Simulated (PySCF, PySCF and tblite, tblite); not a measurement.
# C₄H₂N₂O₂S₂: a path driven as rotation about a bond, and NMR exchange, part 2 of 2

PySCF and tblite. Atoms count from 0. Earlier steps stand in the parts before.

## 7. Shieldings, saddle of leg 1: BP86/pcSseg-1

The job: settings as JSON, then the geometry in Å.

```
{"job": {"kind": "nmr", "xc": "BP86", "basis": "pcSseg-1", "pop": false}, "charge": 0, "multiplicity": 1}
O      2.384994    -1.335194    -0.861557
C      2.111034    -0.607427     0.031278
O      1.903204     0.755387    -0.151260
C      0.681779     1.304396    -0.200140
S      0.491711     2.902858    -0.405570
C     -0.421903     0.380988    -0.036374
N     -1.720864     0.714449    -0.161381
C     -2.450108    -0.324219     0.038486
S     -1.504315    -1.739267     0.392479
N     -0.143656    -0.874217     0.257604
H      2.188027    -0.849853     1.103631
H     -3.519901    -0.327902    -0.007197
```

Log:

```text
coarse grid: 13128 points
cycle   1  E = -1209.6106954504  dE =  2.134e+00  |g| = 1.057e+00  |ddm| = 3.875e+00
cycle   2  E = -1206.4165680001  dE =  3.194e+00  |g| = 3.210e+00  |ddm| = 3.689e+00
cycle   3  E = -1209.6272649588  dE = -3.211e+00  |g| = 9.113e-01  |ddm| = 3.459e+00
cycle   4  E = -1209.8211649449  dE = -1.939e-01  |g| = 2.191e-01  |ddm| = 7.655e-01
cycle   5  E = -1209.8036152484  dE =  1.755e-02  |g| = 3.558e-01  |ddm| = 5.056e-01
cycle   6  E = -1209.8320274025  dE = -2.841e-02  |g| = 1.011e-01  |ddm| = 3.675e-01
cycle   7  E = -1209.8341945370  dE = -2.167e-03  |g| = 5.033e-02  |ddm| = 1.599e-01
cycle   8  E = -1209.8348298081  dE = -6.353e-04  |g| = 1.752e-02  |ddm| = 6.547e-02
cycle   9  E = -1209.8348924398  dE = -6.263e-05  |g| = 7.104e-03  |ddm| = 2.190e-02
cycle  10  E = -1209.8349014359  dE = -8.996e-06  |g| = 3.520e-03  |ddm| = 8.844e-03
cycle  11  E = -1209.8349039898  dE = -2.554e-06  |g| = 1.494e-03  |ddm| = 4.137e-03
final grid: 123472 points
cycle  12  E = -1209.9492202142  dE = -3.231e-05  |g| = 1.121e-02  |ddm| = 3.238e-02
cycle  13  E = -1209.9491038443  dE =  1.164e-04  |g| = 2.686e-02  |ddm| = 2.373e-02
cycle  14  E = -1209.9492392827  dE = -1.354e-04  |g| = 3.599e-03  |ddm| = 1.940e-02
cycle  15  E = -1209.9492423439  dE = -3.061e-06  |g| = 9.031e-04  |ddm| = 3.859e-03
cycle  16  E = -1209.9492424826  dE = -1.388e-07  |g| = 4.973e-04  |ddm| = 1.277e-03
cycle  17  E = -1209.9492425363  dE = -5.362e-08  |g| = 1.283e-04  |ddm| = 6.134e-04
cycle  18  E = -1209.9492425398  dE = -3.509e-09  |g| = 6.839e-05  |ddm| = 2.002e-04
cycle  19  E = -1209.9492425408  dE = -1.038e-09  |g| = 2.859e-05  |ddm| = 8.828e-05
cycle  20  E = -1209.9492425410  dE = -1.737e-10  |g| = 8.112e-06  |ddm| = 2.805e-05
converged SCF energy = -1209.9492425410

GIAO shielding tensors (ppm)
atom      isotropic    diamagn.    paramagn.     s11        s22        s33       span
  0 O     -145.225     396.676    -541.901   -424.953   -253.027    242.304    667.257
  1 C       23.503     247.573    -224.071    -92.096     60.791    101.812    193.908
  2 O      -42.951     399.787    -442.737   -162.884    -36.031     70.063    232.948
  3 C       -9.913     251.526    -261.439   -159.840     62.561     67.541    227.381
  4 S     -207.139    1055.403   -1262.542  -1138.350    -85.908    602.841   1741.191
  5 C       16.578     258.020    -241.441    -42.810     43.014     49.532     92.342
  6 N      -80.386     330.083    -410.470   -345.688   -111.757    216.286    561.975
  7 C        8.253     261.414    -253.160    -76.142      8.540     92.361    168.503
  8 S       41.231    1057.774   -1016.543   -178.851    121.824    180.720    359.571
  9 N      -53.834     334.453    -388.287   -290.941    -65.019    194.456    485.397
 10 H       22.292      27.930      -5.638     21.058     21.545     24.274      3.216
 11 H       22.620      30.174      -7.554     20.433     20.683     26.746      6.313
```

Wall time 35 s (1 thread of Arm Neoverse V2, shared host); peak memory 0.73 GiB.

Key values: HOMO -5.77 eV, LUMO -3.93 eV; dipole 5.26 D.

## 8. Shieldings, end: BP86/pcSseg-1

The job: settings as JSON, then the geometry in Å.

```
{"job": {"kind": "nmr", "xc": "BP86", "basis": "pcSseg-1", "pop": false}, "charge": 0, "multiplicity": 1}
O      3.335869    -1.042280    -0.369898
C      2.340861    -0.505753    -0.016464
O      1.887973     0.621194    -0.611627
C      0.658964     1.149033    -0.403110
S      0.478143     2.762749    -0.486806
C     -0.464072     0.257311    -0.206126
N     -1.698962     0.743738     0.060274
C     -2.536627    -0.223004     0.147674
S     -1.778194    -1.768873    -0.110403
N     -0.347636    -1.053681    -0.321066
H      1.724554    -0.831839     0.839471
H     -3.580332    -0.104740     0.353133
```

Log:

```text
coarse grid: 13128 points
cycle   1  E = -1209.6218688005  dE =  2.117e+00  |g| = 1.045e+00  |ddm| = 3.872e+00
cycle   2  E = -1206.4890200757  dE =  3.133e+00  |g| = 3.153e+00  |ddm| = 3.533e+00
cycle   3  E = -1209.6155074934  dE = -3.126e+00  |g| = 9.587e-01  |ddm| = 3.206e+00
cycle   4  E = -1209.8271095201  dE = -2.116e-01  |g| = 2.154e-01  |ddm| = 7.911e-01
cycle   5  E = -1209.8254848299  dE =  1.625e-03  |g| = 2.676e-01  |ddm| = 4.815e-01
cycle   6  E = -1209.8389938810  dE = -1.351e-02  |g| = 9.169e-02  |ddm| = 2.691e-01
cycle   7  E = -1209.8403338129  dE = -1.340e-03  |g| = 6.012e-02  |ddm| = 1.677e-01
cycle   8  E = -1209.8413768951  dE = -1.043e-03  |g| = 1.626e-02  |ddm| = 7.693e-02
cycle   9  E = -1209.8414215818  dE = -4.469e-05  |g| = 8.138e-03  |ddm| = 1.991e-02
cycle  10  E = -1209.8414321894  dE = -1.061e-05  |g| = 4.266e-03  |ddm| = 1.170e-02
cycle  11  E = -1209.8414370792  dE = -4.890e-06  |g| = 1.245e-03  |ddm| = 5.512e-03
final grid: 123472 points
cycle  12  E = -1209.9556050261  dE = -3.680e-05  |g| = 1.076e-02  |ddm| = 3.448e-02
cycle  13  E = -1209.9554763310  dE =  1.287e-04  |g| = 2.640e-02  |ddm| = 2.907e-02
cycle  14  E = -1209.9556220547  dE = -1.457e-04  |g| = 4.802e-03  |ddm| = 2.438e-02
cycle  15  E = -1209.9556273388  dE = -5.284e-06  |g| = 9.662e-04  |ddm| = 4.585e-03
cycle  16  E = -1209.9556274443  dE = -1.055e-07  |g| = 5.802e-04  |ddm| = 1.440e-03
cycle  17  E = -1209.9556275451  dE = -1.008e-07  |g| = 1.618e-04  |ddm| = 8.103e-04
cycle  18  E = -1209.9556275509  dE = -5.748e-09  |g| = 6.392e-05  |ddm| = 1.812e-04
cycle  19  E = -1209.9556275519  dE = -1.044e-09  |g| = 1.646e-05  |ddm| = 7.564e-05
cycle  20  E = -1209.9556275520  dE = -5.593e-11  |g| = 7.101e-06  |ddm| = 1.903e-05
converged SCF energy = -1209.9556275520

GIAO shielding tensors (ppm)
atom      isotropic    diamagn.    paramagn.     s11        s22        s33       span
  0 O     -138.541     394.332    -532.873   -483.789   -203.701    271.866    755.656
  1 C       25.074     251.478    -226.404    -75.435     62.286     88.370    163.805
  2 O      -38.986     397.561    -436.547   -166.216   -107.709    156.967    323.183
  3 C      -13.403     251.425    -264.828   -171.905     61.176     70.521    242.426
  4 S     -431.948    1055.351   -1487.299  -1690.981   -182.243    577.381   2268.362
  5 C       14.882     256.367    -241.484    -43.161     39.759     48.049     91.210
  6 N      -87.975     329.426    -417.401   -352.187   -121.383    209.646    561.834
  7 C        9.574     260.700    -251.126    -77.078      7.947     97.852    174.930
  8 S       24.994    1057.059   -1032.065   -195.451     91.032    179.401    374.851
  9 N      -55.311     329.712    -385.023   -311.651    -68.991    214.710    526.361
 10 H       22.371      29.905      -7.534     18.928     21.820     26.367      7.439
 11 H       22.626      29.866      -7.240     20.334     20.737     26.807      6.474
```

It took 34 s on 1 thread of Arm Neoverse V2, shared host; peak memory 0.74 GiB.

Key values: HOMO -5.89 eV, LUMO -4.18 eV; dipole 5.80 D.

## 9. Barriers, rates and exchange

The job: settings as JSON, then the geometry in Å.

```
{"job": {"smiles": "O=COC(=S)c1ncsn1", "charge": 0, "mult": 1, "motion": "rotation", "what": "ester", "atoms": [1, 2], "drives": [{"terms": [["t", [0, 1, 2, 3], 0.5], ["t", [10, 1, 2, 3], 0.5]], "by": 180, "n": 12}], "study": "path", "level": {"kind": "nmr", "xc": "BP86", "basis": "pcSseg-1"}, "fields": [60, 500, 700], "first": 5, "seed": 574, "kind": "path"}, "charge": 0, "multiplicity": 1}
O      1.769797    -1.212180    -0.960454
C      2.304400    -0.517269    -0.158509
O      1.887524     0.684403     0.272235
C      0.660273     1.181486    -0.081980
S      0.538143     2.737191    -0.519436
C     -0.477361     0.298245     0.036584
N     -1.657049     0.589305    -0.559204
C     -2.511899    -0.328023    -0.289643
S     -1.839531    -1.561571     0.738261
N     -0.420025    -0.802575     0.761797
H      3.267422    -0.727650     0.330933
H     -3.520495    -0.342047    -0.647658
```

Log:

```text
stationary points (kcal/mol above the start)
  n  kind          group   xTB      DFT    lowest mode
  0  minimum      C1       0.00     0.00      46.3
  1  saddle       C1       5.18     5.30     -64.7
  2  minimum      C1       3.79     1.76      43.9

GFN2-xTB energies: T/K, barrier G, reaction G (kcal/mol), k forward, k back (1/s)
 150.00     5.16     3.58   9.54e+04   1.59e+10
 200.00     5.28     3.56      7e+06   5.48e+10
 250.00     5.42     3.54   9.45e+07   1.18e+11
 298.15     5.57     3.52   5.17e+08   1.96e+11
 350.00     5.73     3.49   1.94e+09   2.95e+11
 400.00     5.89     3.47   5.07e+09   3.99e+11
 500.00     6.22     3.42   1.99e+10   6.22e+11

BP86/pcSseg-1 + D3(BJ) energies: T/K, barrier G, reaction G (kcal/mol), k forward, k back (1/s)
 150.00     5.27     1.55   6.51e+04   1.17e+07
 200.00     5.40     1.53   5.26e+06   2.45e+08
 250.00     5.54     1.51   7.52e+07   1.56e+09
 298.15     5.68     1.48   4.27e+08   5.22e+09
 350.00     5.84     1.46   1.65e+09   1.34e+10
 400.00     6.00     1.43   4.39e+09   2.67e+10
 500.00     6.33     1.38   1.77e+10   7.15e+10
```

Barriers by level (kcal/mol; entropies in cal/(mol K)). Zero-point and thermal terms come from xTB in every row. ΔG‡ leaves symmetry out; the rate counts one path; effective ΔG‡, where given, is the barrier that would give that rate by Eyring's equation alone:

| level | ΔE‡ | with zero-point | ΔH‡ | ΔS‡ | ΔG‡ (298 K) | ΔE of reaction | k at 298 K (1/s) | effective ΔG‡ |
| --- | --- | --- | --- | --- | --- | --- | --- | --- |
| GFN2-xTB | 5.18 | 4.93 | 4.38 | -4.0 | 5.57 | 3.79 | 5.2e+08 | 5.57 |
| BP86/pcSseg-1 + D3(BJ) | 5.30 | 5.05 | 4.49 | -4.0 | 5.68 | 1.76 | 4.3e+08 | 5.68 |

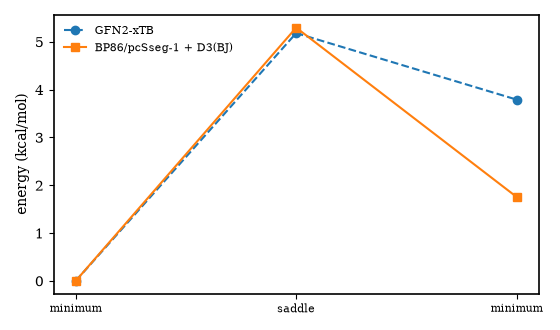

The xTB stationary points, at both levels.

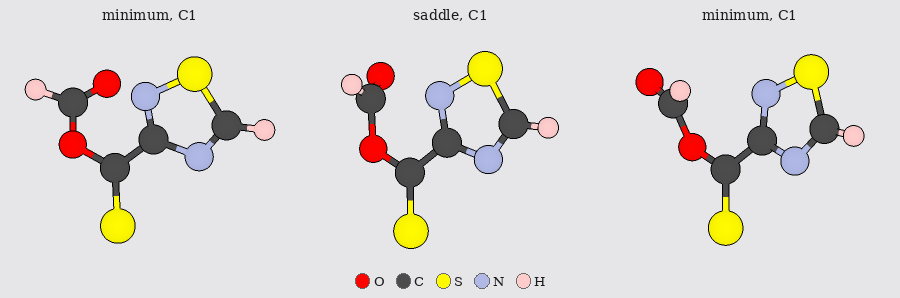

The stationary points in order.

Sites that the driver pairs across this motion, and where their lines would merge (no couplings; faster rotations or exchange between molecules can average them sooner):

| nucleus | sites: shielding (ppm) | proton frequency (MHz) | spread (Hz) | coalescence (K) | lines at 298 K |
| --- | --- | --- | --- | --- | --- |
| ¹⁷O | O2: -27.6; O2 (end): -39.0 | 700 | 1080 | not given | – |
| ¹³C | C3: -19.5; C3 (end): -13.4 | 700 | 1078 | not given | – |
| ¹⁷O | O0: -129.1; O0 (end): -138.5 | 700 | 895 | not given | – |
| ¹H | H10: 23.40; H10 (end): 22.37 | 700 | 722 | not given | – |
| ¹⁵N | N9: -61.0; N9 (end): -55.3 | 700 | 404 | not given | – |
| ¹⁵N | N6: -82.9; N6 (end): -88.0 | 700 | 359 | not given | – |
| ¹³C | C1: 24.3; C1 (end): 25.1 | 700 | 142 | not given | – |
| ¹³C | C7: 10.1; C7 (end): 9.6 | 700 | 99 | not given | – |

A dash: the driver gave no coalescence for this row (it judged the minor form too scarce).

Rows that set an atom against itself at the end compare its shielding in the two forms.

Lines of quadrupolar nuclei are broad, so their coalescence could hardly be seen.

## 10. Outcome

What follows sums up all 2 parts.

| quantity | value |
| --- | --- |
| barrier (BP86/pcSseg-1 + D3(BJ)) | ΔE‡ 5.3, ΔG‡(298 K) 5.7 kcal/mol |
| barrier (GFN2-xTB) | ΔE‡ 5.2 kcal/mol |
| rate at 298 K | 4.3e+08 s⁻¹ |
| end of the path | 1.8 kcal/mol from the start |

**Reading.** DFT puts the top 5.3 kcal/mol above the start (xTB: 5.2); the rate from the DFT barrier is 4.3e+08 s⁻¹ at 298 K. An error of 1.4 kcal/mol changes that rate tenfold.
